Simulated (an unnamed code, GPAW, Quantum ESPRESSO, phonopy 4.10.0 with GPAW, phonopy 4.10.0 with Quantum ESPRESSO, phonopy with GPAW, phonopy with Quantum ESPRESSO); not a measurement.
# Na3SBr (Pm-3m): what a setting does to phonons from forces

Which setting is enough for the force constants of Na3SBr (Pm-3m)?

Method: DFT LDA, scalar-relativistic, plane waves, JTH PAW pseudopotentials (first level), in Quantum ESPRESSO 7.5.

The structure was built from a prototype and need not be the compound's stable phase.

**1. Set-up**

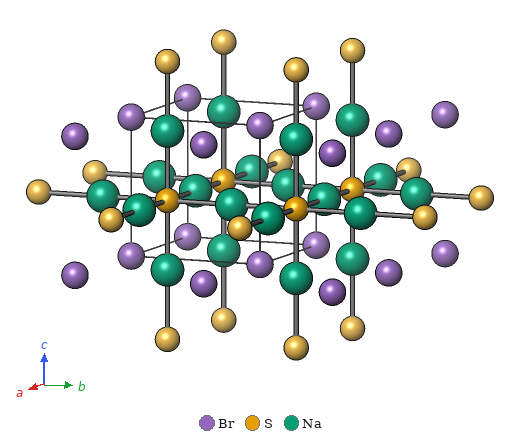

The cell as given, slightly off an axis (bromine purple, sulfur orange, sodium teal). 2×2×1 cells are drawn. Some periodic images of atoms are drawn too.

**2. A probe with smearing**

A cheap run with smearing and empty bands tells whether the crystal has a gap, which sets the smearing width and the k meshes later on.

This step: DFT PBEsol, scalar-relativistic, plane waves, PAW; PAW set soft_1 (unnamed code).

input.yaml reads:

```yaml
crystal:
  lattice:
    - [5.434, 0.0, 0.0]
    - [0.0, 5.434, 0.0]
    - [0.0, 0.0, 5.434]
  atoms:
    - { symbol: Br, position: [0.0, 0.0, 0.0] }
    - { symbol: S, position: [0.5, 0.5, 0.5] }
    - { symbol: Na, position: [0.5, 0.5, 0.0] }
    - { symbol: Na, position: [0.5, 0.0, 0.5] }
    - { symbol: Na, position: [0.0, 0.5, 0.5] }
kpoints:
  mp_grid: { grid: [4, 4, 4] }
hamiltonian:
  xc: pbesol
  pseudopotentials: { kind: paw, paw: { folder: soft_1 }, xc_functional: pbe }
scf:
  occupations: { method: gaussian, width: 0.1 }
output:
  forces: true
  stress: true
  eigenvalues: true
```

Command:

```bash
> dft run input.yaml --threads 4 --pin off --max-ram 9216MiB --backend cpu --events-out ev --progress --plain --runs-dir out
```

Numbers of over 12 decimals in the logs are rounded to 6 here.

Log:

```text
Engine: dft, aarch64-unknown-linux-gnu
Pseudopotentials: kind: paw
Pseudopotential: Br, paw, valence charge 7, recommended cutoff 420 eV (normal), soft_1/Br.paw
Pseudopotential: S, paw, valence charge 6, recommended cutoff 420 eV (normal), soft_1/S.paw
Pseudopotential: Na, paw, valence charge 9, recommended cutoff 420 eV (normal), soft_1/Na.paw
Functional definition: PBEsol
  exchange = pbesol_x
  correlation = pbesol_c
Crystal: 5 atoms, lattice volume = 160.457 Å³
Basis set: ecut = 420 eV, 3119 PW (Γ), exchange–correlation on 80×80×80 points (8 copies of the dense FFT grid, shifted against one another)
Bands: 25, of which v1, the nominal top of the filled ones, is band 20 counted from 1 (19 counted from 0)
Symmetry: 48 space group operations
Space group: Pm-3m (ITA 221), of the structure as read, at distance tolerance 5.4e-5 Å
k-points: 10 of 64
Non-local potential: Br, projectors of the file, l = 0: 2, l = 1: 2, l = 2: 2
[...]
Σ components = -8054.601119   (vs F -8054.601119, Δ=0.00e0)
--- Forces (eV/Å), atoms counted from 1 ---
  atom   1  Br    -0.00000000    -0.00000000    -0.00000000
  atom   2  S      0.00000000     0.00000000    -0.00000000
  atom   3  Na     0.00000000    -0.00000000    -0.00000000
  atom   4  Na     0.00000000    -0.00000000    -0.00000000
  atom   5  Na     0.00000000     0.00000000     0.00000000
  max |Σ_I F_I| component: 9.27e-29 eV/Å
--- Stress (GPa, compression-positive) ---
       -2.038923      -0.000000      -0.000000
        0.000000      -2.038923      -0.000000
        0.000000       0.000000      -2.038923
  P = ⅓ Tr σ = -2.0389 GPa (-20.389 kbar)
--- Band table (eV; the first three rows and the last of 10) ---
  k-point 0: bands = [... 16 lower, -0.7766, 0.2889, 0.2889, 0.2889, 2.5881, 5.3238, 5.3238, 8.1912]
  k-point 1: bands = [... 16 lower, -0.7120, -0.1108, 0.2205, 0.2205, 3.3584, 5.5896, 5.6365, 7.7261]
  k-point 2: bands = [... 16 lower, -0.6353, -0.4229, 0.1395, 0.1395, 4.7197, 4.8292, 6.3295, 6.9381]
  k-point 9: bands = [... 16 lower, -0.9010, -0.2899, -0.2899, -0.2899, 6.0767, 6.0767, 6.0767, 6.6021]
[key lines of the parts left out:]
SCF converged after 9 iterations
Free energy (F): -8054.601119 eV
Fermi energy:    1.440864 eV
```

Elapsed: 2.1 s, on 4 threads of Arm Neoverse N1, shared host; peak memory 0.4 GiB; 5.9 s of CPU time.

Numbers from this step:

- pressure: -2.039 GPa
- gap on the k-mesh: 2.299 eV
- volume per atom: 32.09 Å³

A gap of 2.3 eV opens on this mesh, so the crystal is taken as an insulator; the start stands at -2.0 GPa.

**3. The level's own cell, Quantum ESPRESSO LDA**

A level has its own equilibrium cell, which is sought here; levels that aren't relaxed below take the first one's cell. Plane waves with JTH PAW potentials: the basis doesn't move with the atoms and converges with the cutoff.

This step: DFT LDA, scalar-relativistic, plane waves, JTH PAW pseudopotentials (Quantum ESPRESSO 7.5).

relax.py reads:

```python
import os
import numpy as np
from ase.io import read, write
from ase.calculators.espresso import Espresso, EspressoProfile
from ase.constraints import FixSymmetry
from ase.optimize import BFGS
from ase.filters import FrechetCellFilter

def calculator(label):
    return Espresso(profile=EspressoProfile(command='mpirun -n 4 pw.x -nk 4', pseudo_dir=os.path.abspath('pseudo')), directory=label,
                    pseudopotentials={'Br': 'Br.upf', 'S': 'S.upf', 'Na': 'Na.upf'}, kpts=(4, 4, 4),
                    input_data=dict(ecutwfc=68.0, ecutrho=340.0, occupations='smearing', smearing='gaussian', degauss=0.002, conv_thr=1e-10,
                                    mixing_beta=0.7, electron_maxstep=200, tprnfor=True, tstress=True, disk_io='none'))

atoms = read('POSCAR')
atoms.set_constraint(FixSymmetry(atoms, symprec=1e-3))
atoms.calc = calculator('relax')
opt = BFGS(FrechetCellFilter(atoms), trajectory='relax.traj')
if not opt.run(fmax=0.002, steps=80):
    raise RuntimeError('relaxation not converged')
print('cell', atoms.cell.cellpar().round(4), 'volume per atom', round(atoms.get_volume() / len(atoms), 4))
```

POSCAR reads:

```
Br S  Na
 1.0000000000000000
     5.4340000000000002    0.0000000000000000    0.0000000000000000
     0.0000000000000000    5.4340000000000002    0.0000000000000000
     0.0000000000000000    0.0000000000000000    5.4340000000000002
 Br  S   Na 
   1   1   3
Direct
  0.0000000000000000  0.0000000000000000  0.0000000000000000
  0.5000000000000000  0.5000000000000000  0.5000000000000000
  0.5000000000000000  0.5000000000000000  0.0000000000000000
  0.5000000000000000  0.0000000000000000  0.5000000000000000
  0.0000000000000000  0.5000000000000000  0.5000000000000000
```

Command:

```bash
> python relax.py
```

Log:

```text
[clock times left out]
Step          Energy          fmax
BFGS:    0    -7961.910456        0.585057
BFGS:    1    -7961.924744        0.572719
BFGS:    2    -7962.163727        0.222450
BFGS:    3    -7962.193077        0.060790
BFGS:    4    -7962.196009        0.004555
BFGS:    5    -7962.195977        0.000073
cell [ 5.1073  5.1073  5.1073 90.     90.     90.    ] volume per atom 26.6444
```

Step by step:

| step | energy less that of the first step (eV) | volume (Å³) |
| --- | --- | --- |
| 1 | 0.0000 | 160.46 |
| 2 | -0.0143 | 159.65 |
| 3 | -0.2533 | 141.60 |
| 4 | -0.2826 | 131.21 |
| 5 | -0.2856 | 133.37 |
| 6 | -0.2855 | 133.22 |

| conventional cell, symmetrised | before | after | change |
| --- | --- | --- | --- |
| a (Å) | 5.434 | 5.107 | -6.0 % |
| b (Å) | 5.434 | 5.107 | -6.0 % |
| c (Å) | 5.434 | 5.107 | -6.0 % |
| volume (Å³/atom) | 32.09 | 26.64 | -17.0 % |

The relaxed structure:

```xyz
5
Lattice="5.1073 0.0000 0.0000 0.0000 5.1073 0.0000 0.0000 0.0000 5.1073" Properties=species:S:1:pos:R:3 pbc="T T T"
Br    0.0000    0.0000    0.0000
S     2.5537    2.5537    2.5537
Na    2.5537    2.5537    0.0000
Na    2.5537    0.0000    2.5537
Na    0.0000    2.5537    2.5537
```

Numbers from this step:

```
volume per atom : 26.64 Å³
```

The cutoff is raised for this step, since the stress converges more slowly than the forces and a low one would shrink the cell.

**4. Displaced cells, Quantum ESPRESSO LDA (own cell)**

At the zone centre all cells move alike, so single atoms of the unit cell are moved, by 0.02 Å along the few directions that symmetry leaves unlike. A plane-wave run of another program serves as the yardstick of the series.

forces.py reads:

```python
import os
import numpy as np
from ase.io import read, write
from ase.calculators.espresso import Espresso, EspressoProfile
from glob import glob

def calculator(label):
    return Espresso(profile=EspressoProfile(command='mpirun -n 4 pw.x -nk 4', pseudo_dir=os.path.abspath('pseudo')), directory=label,
                    pseudopotentials={'Br': 'Br.upf', 'S': 'S.upf', 'Na': 'Na.upf'}, kpts=(4, 4, 4),
                    input_data=dict(ecutwfc=50.0, ecutrho=250.0, occupations='smearing', smearing='gaussian', degauss=0.002, conv_thr=1e-10,
                                    mixing_beta=0.7, electron_maxstep=200, tprnfor=True, tstress=False, disk_io='none'))

forces = []
for name in sorted(glob('POSCAR-*')):
    atoms = read(name, format='vasp')
    atoms.calc = calculator(name.replace('POSCAR', 'disp'))
    forces.append(atoms.get_forces())
    print(name, 'energy', round(atoms.get_potential_energy(), 6), 'eV  largest force', round(float(abs(forces[-1]).max()), 5), 'eV/A', flush=True)
np.save('forces.npy', np.array(forces))
```

POSCAR reads:

```
Br S  Na
 1.0000000000000000
     5.1073088000000011    0.0000000000000000    0.0000000000000000
     0.0000000000000000    5.1073088000000011    0.0000000000000000
     0.0000000000000000    0.0000000000000000    5.1073088000000011
 Br  S   Na 
   1   1   3
Direct
  0.0000000000000000  0.0000000000000000  0.0000000000000000
  0.5000000000000000  0.5000000000000000  0.5000000000000000
  0.5000000000000000  0.5000000000000000  0.0000000000000000
  0.5000000000000000  0.0000000000000000  0.5000000000000000
  0.0000000000000000  0.5000000000000000  0.5000000000000000
```

displace.py reads:

```python
import phonopy
from phonopy.interface.calculator import read_crystal_structure, write_supercells_with_displacements

cell, info = read_crystal_structure('POSCAR', interface_mode='vasp')
ph = phonopy.Phonopy(cell, supercell_matrix=[1, 1, 1], primitive_matrix='P')
ph.generate_displacements(distance=0.02)
write_supercells_with_displacements('vasp', ph.supercell, ph.supercells_with_displacements)
ph.save('phonopy_disp.yaml')
print(len(ph.supercells_with_displacements), 'displaced supercells of', len(ph.supercell), 'atoms')
```

Command:

```bash
> python displace.py
> python forces.py
```

Log:

```text
POSCAR-001 energy -7962.044122 eV  largest force 0.01241 eV/A
POSCAR-002 energy -7962.042775 eV  largest force 0.13482 eV/A
POSCAR-003 energy -7962.043412 eV  largest force 0.10154 eV/A
```

The largest force components lie between 0.012 and 0.13 eV/Å. The forces are taken at 50 Ry, well under the cutoff of the relaxation, so they carry a larger basis error.

**5. From forces to phonons, Quantum ESPRESSO LDA (own cell)**

Forces over shifts give the constants, symmetry fills in the rest, and the drift of the forces is removed so that the acoustic modes vanish at Γ.

phonons.py reads:

```python
import numpy as np
import phonopy

ph = phonopy.load('phonopy_disp.yaml', produce_fc=False, is_nac=False)
f = np.load('forces.npy')
ph.forces = f - f.mean(axis=1, keepdims=True)
ph.produce_force_constants()
ph.symmetrize_force_constants()
ph.run_qpoints([[0, 0, 0]])
print('THz', np.round(ph.qpoints.frequencies[0], 3))
ph.set_irreps([0, 0, 0], degeneracy_tolerance=0.05)
ph.show_irreps()
```

Command:

```bash
> python phonons.py
```

Log:

```text
THz [-1.842 -1.842 -1.842 -1.383 -1.383 -1.383  0.     0.     0.     3.338
  3.338  3.338 10.969 10.969 10.969]

-------------------------------
  Irreducible representations
-------------------------------
q-point: [0. 0. 0.]
Point group: m-3m
Point group at q-point: m-3m

Original rotation matrices:

     1         2         3         4         5         6
 --------  --------  --------  --------  --------  --------
  1  0  0  -1  0  0   0 -1  0   0  1  0  -1  0  0   1  0  0
  0  1  0   0 -1  0   1  0  0  -1  0  0   0 -1  0   0  1  0
  0  0  1   0  0 -1   0  0  1   0  0 -1   0  0  1   0  0 -1

     7         8         9        10        11        12
 --------  --------  --------  --------  --------  --------
  0  1  0   0 -1  0   1  0  0  -1  0  0   0 -1  0   0  1  0
 -1  0  0   1  0  0   0 -1  0   0  1  0  -1  0  0   1  0  0
  0  0  1   0  0 -1   0  0 -1   0  0  1   0  0 -1   0  0  1

    13        14        15        16        17        18
 --------  --------  --------  --------  --------  --------
 -1  0  0   1  0  0   0  1  0   0 -1  0   0  0  1   0  0 -1
  0  1  0   0 -1  0   1  0  0  -1  0  0   1  0  0  -1  0  0
  0  0 -1   0  0  1   0  0 -1   0  0  1   0  1  0   0 -1  0

    19        20        21        22        23        24
 --------  --------  --------  --------  --------  --------
  0  0  1   0  0 -1   0  0  1   0  0 -1   0  0  1   0  0 -1
  0 -1  0   0  1  0  -1  0  0   1  0  0   0  1  0   0 -1  0
  1  0  0  -1  0  0   0 -1  0   0  1  0  -1  0  0   1  0  0

    25        26        27        28        29        30
 --------  --------  --------  --------  --------  --------
  0  0 -1   0  0  1   0  0 -1   0  0  1   0  0 -1   0  0  1
  1  0  0  -1  0  0   0 -1  0   0  1  0  -1  0  0   1  0  0
  0 -1  0   0  1  0  -1  0  0   1  0  0   0  1  0   0 -1  0

    31        32        33        34        35        36
 --------  --------  --------  --------  --------  --------
  0  0 -1   0  0  1   0  1  0   0 -1  0   1  0  0  -1  0  0
[...]
37        38        39        40        41        42
 --------  --------  --------  --------  --------  --------
[...]
43        44        45        46        47        48
 --------  --------  --------  --------  --------  --------
[...]
Transformation matrix:

 1.000  0.000  0.000
 0.000  1.000  0.000
 0.000  0.000  1.000

Rotation matrices after transformation matrix:

     E         i        C4        S4       C4^2       sgh
 --------  --------  --------  --------  --------  --------
[...]
C4        S4       C4^2       sgh       C2        sgd
 --------  --------  --------  --------  --------  --------
[...]
C4^2       sgh       C2        sgd       C3        S6
 --------  --------  --------  --------  --------  --------
[...]
C2        sgd       C3        S6        C4        S4
 --------  --------  --------  --------  --------  --------
[...]
C3        S6        C2        sgd       C3        S6
 --------  --------  --------  --------  --------  --------
[...]
C4        S4        C3        S6        C4        S4
 --------  --------  --------  --------  --------  --------
[...]
0  1  0   0 -1  0   0  0  1   0  0 -1   0  0  1   0  0 -1
  1  0  0  -1  0  0   1  0  0  -1  0  0   0 -1  0   0  1  0

    C3        S6        C2        sgd       C3        S6
 --------  --------  --------  --------  --------  --------
  0 -1  0   0  1  0  -1  0  0   1  0  0   0 -1  0   0  1  0
  0  0  1   0  0 -1   0  0  1   0  0 -1   0  0 -1   0  0  1
 -1  0  0   1  0  0   0  1  0   0 -1  0   1  0  0  -1  0  0

    C2        sgd       C3        S6        C4        S4
 --------  --------  --------  --------  --------  --------
 -1  0  0   1  0  0   0  1  0   0 -1  0   1  0  0  -1  0  0
  0  0 -1   0  0  1   0  0 -1   0  0  1   0  0 -1   0  0  1
  0 -1  0   0  1  0  -1  0  0   1  0  0   0  1  0   0 -1  0

Character table:

  1 (  -1.842): T1u
    ( 3,   0.0) ( 3, 180.0) ( 1,   0.0) ( 1, 180.0) ( 1, 180.0) ( 1,   0.0)
    ( 1,   0.0) ( 1, 180.0) ( 1, 180.0) ( 1,   0.0) ( 1, 180.0) ( 1,   0.0)
    ( 1, 180.0) ( 1,   0.0) ( 1, 180.0) ( 1,   0.0) ( 0,   0.0) ( 0,   0.0)
    ( 1, 180.0) ( 1,   0.0) ( 0,   0.0) ( 0,   0.0) ( 1,   0.0) ( 1, 180.0)
    ( 0,   0.0) ( 0,   0.0) ( 1, 180.0) ( 1,   0.0) ( 0,   0.0) ( 0,   0.0)
    ( 1,   0.0) ( 1, 180.0) ( 0,   0.0) ( 0,   0.0) ( 1,   0.0) ( 1, 180.0)
    ( 0,   0.0) ( 0,   0.0) ( 1, 180.0) ( 1,   0.0) ( 0,   0.0) ( 0,   0.0)
    ( 1, 180.0) ( 1,   0.0) ( 0,   0.0) ( 0,   0.0) ( 1,   0.0) ( 1, 180.0)

  4 (  -1.383): T2u
    ( 3,   0.0) ( 3, 180.0) ( 1, 180.0) ( 1,   0.0) ( 1, 180.0) ( 1,   0.0)
    ( 1, 180.0) ( 1,   0.0) ( 1, 180.0) ( 1,   0.0) ( 1,   0.0) ( 1, 180.0)
    ( 1, 180.0) ( 1,   0.0) ( 1,   0.0) ( 1, 180.0) ( 0,   0.0) ( 0,   0.0)
    ( 1,   0.0) ( 1, 180.0) ( 0,   0.0) ( 0,   0.0) ( 1, 180.0) ( 1,   0.0)
    ( 0,   0.0) ( 0,   0.0) ( 1,   0.0) ( 1, 180.0) ( 0,   0.0) ( 0,   0.0)
    ( 1, 180.0) ( 1,   0.0) ( 0,   0.0) ( 0,   0.0) ( 1, 180.0) ( 1,   0.0)
    ( 0,   0.0) ( 0,   0.0) ( 1,   0.0) ( 1, 180.0) ( 0,   0.0) ( 0,   0.0)
    ( 1,   0.0) ( 1, 180.0) ( 0,   0.0) ( 0,   0.0) ( 1, 180.0) ( 1,   0.0)

  7 (  -0.000): T1u
[...]
10 (   3.338): T1u
[...]
13 (  10.969): T1u
    ( 3,   0.0) ( 3, 180.0) ( 1,   0.0) ( 1, 180.0) ( 1, 180.0) ( 1,   0.0)
    ( 1,   0.0) ( 1, 180.0) ( 1, 180.0) ( 1,   0.0) ( 1, 180.0) ( 1,   0.0)
    ( 1, 180.0) ( 1,   0.0) ( 1, 180.0) ( 1,   0.0) ( 0,   0.0) ( 0,   0.0)
    ( 1, 180.0) ( 1,   0.0) ( 0,   0.0) ( 0,   0.0) ( 1,   0.0) ( 1, 180.0)
    ( 0,   0.0) ( 0,   0.0) ( 1, 180.0) ( 1,   0.0) ( 0,   0.0) ( 0,   0.0)
    ( 1,   0.0) ( 1, 180.0) ( 0,   0.0) ( 0,   0.0) ( 1,   0.0) ( 1, 180.0)
    ( 0,   0.0) ( 0,   0.0) ( 1, 180.0) ( 1,   0.0) ( 0,   0.0) ( 0,   0.0)
    ( 1, 180.0) ( 1,   0.0) ( 0,   0.0) ( 0,   0.0) ( 1,   0.0) ( 1, 180.0)
```

Numbers from this step:

* highest optical zone-centre mode (no LO-TO term): 365.9 cm⁻¹
* lowest optical zone-centre mode: -61.45 cm⁻¹

No LO-TO term; unit eigenvectors of the mass-weighted matrix. Modes at Γ, with each element's share of the kinetic energy (negative means imaginary):

| mode | frequency (cm⁻¹) | symmetry | Br % | S % | Na % |
| --- | --- | --- | --- | --- | --- |
| 1 | -61.5 | T1u | 43 | 0 | 57 |
| 2 | -61.5 | T1u | 43 | 0 | 57 |
| 3 | -61.5 | T1u | 43 | 0 | 57 |
| 4 | -46.1 | T2u | 0 | 0 | 100 |
| 5 | -46.1 | T2u | 0 | 0 | 100 |
| 6 | -46.1 | T2u | 0 | 0 | 100 |
| 7 | 0.0 | T1u | 44 | 18 | 38 |
| 8 | 0.0 | T1u | 44 | 18 | 38 |
| 9 | 0.0 | T1u | 44 | 18 | 38 |
| 10 | 111.3 | T1u | 13 | 43 | 44 |
| 11 | 111.3 | T1u | 13 | 43 | 44 |
| 12 | 111.3 | T1u | 13 | 43 | 44 |
| 13 | 365.9 | T1u | 0 | 39 | 61 |
| 14 | 365.9 | T1u | 0 | 39 | 61 |
| 15 | 365.9 | T1u | 0 | 39 | 61 |

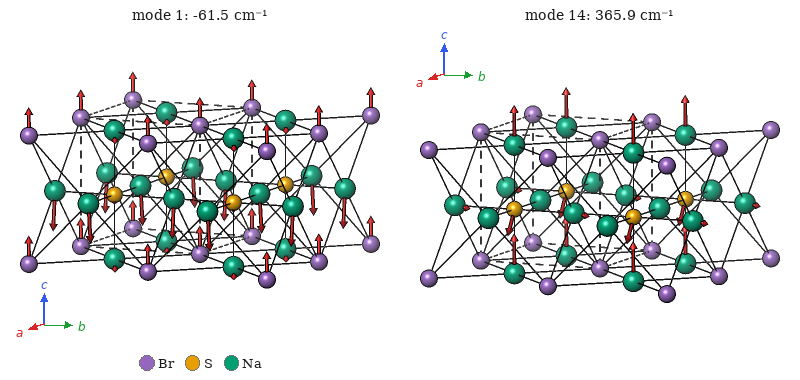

Displacement patterns of modes 1 and 14 at Γ; arrows are exaggerated. 2×2×1 cells are drawn. Some periodic images of atoms are drawn too.

The lowest optical mode at Γ is imaginary, 61i cm⁻¹.

**6. Forces on displaced atoms, shift 0.02 Å**

A small shift can drown in the noise of the forces and a large one picks up anharmonic terms, so the shift is scanned. Plane waves don't move with the atoms and converge with the cutoff; the PAW setups add fixed atomic parts.

This step: DFT LDA, scalar-relativistic, plane waves, GPAW PAW setups (GPAW 26.7.0).

forces.py reads:

```python
import os
import numpy as np
from ase.io import read, write
from gpaw import GPAW, PW, FermiDirac
from glob import glob
from ase.parallel import parprint, world

def calculator(label):
    return GPAW(mode=PW(650), xc='LDA', kpts={'size': (6, 6, 6), 'gamma': True}, occupations=FermiDirac(0.01),
                convergence={'forces': 1e-4, 'density': 1e-7}, maxiter=200, txt=label + '.txt')

forces = []
for name in sorted(glob('POSCAR-*')):
    atoms = read(name, format='vasp')
    atoms.calc = calculator(name.replace('POSCAR', 'disp'))
    forces.append(atoms.get_forces())
    parprint(name, 'energy', round(atoms.get_potential_energy(), 6), 'eV  largest force', round(float(abs(forces[-1]).max()), 5), 'eV/A', flush=True)
if world.rank == 0:
    np.save('forces.npy', np.array(forces))
```

POSCAR is that of step 4.

displace.py is that of step 4.

Command:

```bash
> python displace.py
> mpirun -n 4 gpaw python forces.py
```

Log:

```text
POSCAR-001 energy -16.991334 eV  largest force 0.01236 eV/A
POSCAR-002 energy -16.990004 eV  largest force 0.13294 eV/A
POSCAR-003 energy -16.990634 eV  largest force 0.09992 eV/A
```

The largest force components lie between 0.012 and 0.13 eV/Å.

**7. Force constants by phonopy, shift 0.02 Å**

phonons.py is that of step 5.

Command:

```bash
> python phonons.py
```

Log:

```text
THz [-1.848 -1.848 -1.848 -1.371 -1.371 -1.371 -0.    -0.     0.     3.353
  3.353  3.353 10.878 10.878 10.878]

-------------------------------
  Irreducible representations
-------------------------------
q-point: [0. 0. 0.]
Point group: m-3m
Point group at q-point: m-3m

Original rotation matrices:

     1         2         3         4         5         6
 --------  --------  --------  --------  --------  --------
  1  0  0  -1  0  0   0 -1  0   0  1  0  -1  0  0   1  0  0
  0  1  0   0 -1  0   1  0  0  -1  0  0   0 -1  0   0  1  0
  0  0  1   0  0 -1   0  0  1   0  0 -1   0  0  1   0  0 -1

     7         8         9        10        11        12
 --------  --------  --------  --------  --------  --------
[...]
13        14        15        16        17        18
 --------  --------  --------  --------  --------  --------
[...]
37        38        39        40        41        42
[...]
43        44        45        46        47        48
[...]
Transformation matrix:

 1.000  0.000  0.000
 0.000  1.000  0.000
[...]
C2        sgd       C3        S6        C4        S4
[...]
C3        S6        C2        sgd       C3        S6
[...]
C4        S4        C3        S6        C4        S4
[...]
C3        S6        C2        sgd       C3        S6
 --------  --------  --------  --------  --------  --------
[...]
C2        sgd       C3        S6        C4        S4
 --------  --------  --------  --------  --------  --------
[...]
0  0 -1   0  0  1   0  0 -1   0  0  1   0  0 -1   0  0  1
  0 -1  0   0  1  0  -1  0  0   1  0  0   0  1  0   0 -1  0

Character table:

  1 (  -1.848): T1u
    ( 3,   0.0) ( 3, 180.0) ( 1,   0.0) ( 1, 180.0) ( 1, 180.0) ( 1,   0.0)
    ( 1,   0.0) ( 1, 180.0) ( 1, 180.0) ( 1,   0.0) ( 1, 180.0) ( 1,   0.0)
    ( 1, 180.0) ( 1,   0.0) ( 1, 180.0) ( 1,   0.0) ( 0,   0.0) ( 0,   0.0)
[...]
4 (  -1.371): T2u
[...]
7 (  -0.000): T1u
[...]
10 (   3.353): T1u
[...]
13 (  10.878): T1u
[...]
( 0,   0.0) ( 0,   0.0) ( 1, 180.0) ( 1,   0.0) ( 0,   0.0) ( 0,   0.0)
    ( 1, 180.0) ( 1,   0.0) ( 0,   0.0) ( 0,   0.0) ( 1,   0.0) ( 1, 180.0)
```

The highest optical mode goes from 366 cm⁻¹ in the first run to 363 cm⁻¹ in the same cell.

(Part 1 of 3 ends here.)

[Host names and launcher messages were left out of these logs when they were recorded.]

[Logs are printed without paths, hosts, clocks, repeated set-up lines and the standing remarks that a program may print on its own settings, such as how far it seeks lower states.]

[Hosts, paths, dates, database ids (printed as entryN), source tags and the programs' standing remarks are cut or masked in the printed files.]
